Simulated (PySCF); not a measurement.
C₆H₈, SMILES `C1=CC=CCC1`.

Level of theory: CAM-B3LYP/aug-cc-pVDZ (PySCF), at a geometry from GFN2-xTB. No frequency check shows the geometry to be a minimum.

Coordinates in Å:

```
C1      -0.1121    1.4062    0.0642
C2      -1.2506    0.7180    0.1070
C3      -1.2506   -0.7180   -0.1070
C4      -0.1121   -1.4062   -0.0642
C5       1.1866   -0.7227    0.2492
C6       1.1866    0.7227   -0.2492
H7      -0.0935    2.4788    0.1903
H8      -2.1972    1.2044    0.2913
H9      -2.1972   -1.2044   -0.2913
H10     -0.0935   -2.4788   -0.1903
H11      1.3240   -0.7375    1.3380
H12      2.0228   -1.2690   -0.1904
H13      2.0228    1.2690    0.1904
H14      1.3240    0.7375   -1.3380
```

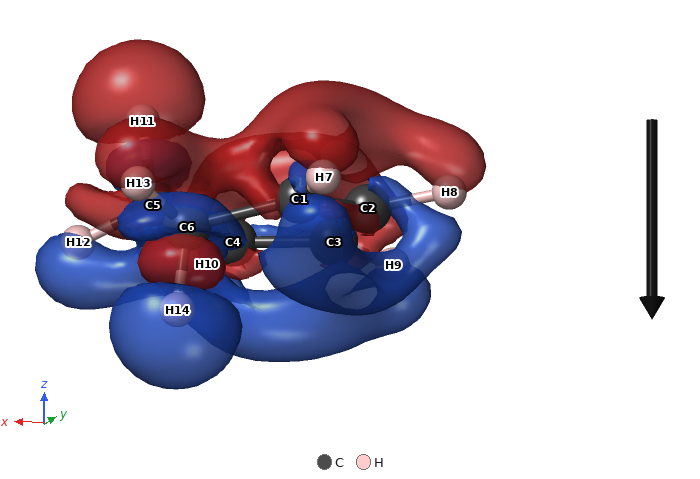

Change of the electron density in a uniform field of 0.26 V/Å along −z (arrow), surfaces at ±0.0015 e/Å³ (red: gain, blue: loss).

**How large is the response?**

The induced dipole is 0.67 D (along the field); α along this axis, from the fields in both directions, is 53 bohr³ (7.8 Å³).

**Which atoms gain and lose the most charge?**

Electrons gather most on H11 (Hirshfeld charge changes by −0.010 e) and leave H14 most (+0.010 e); 0.068 electrons are displaced in all.

The PySCF run behind this (14 atoms in its input) took 97 s of wall time on one thread of Arm Neoverse V1. The host was shared with other jobs, which can slow a run.
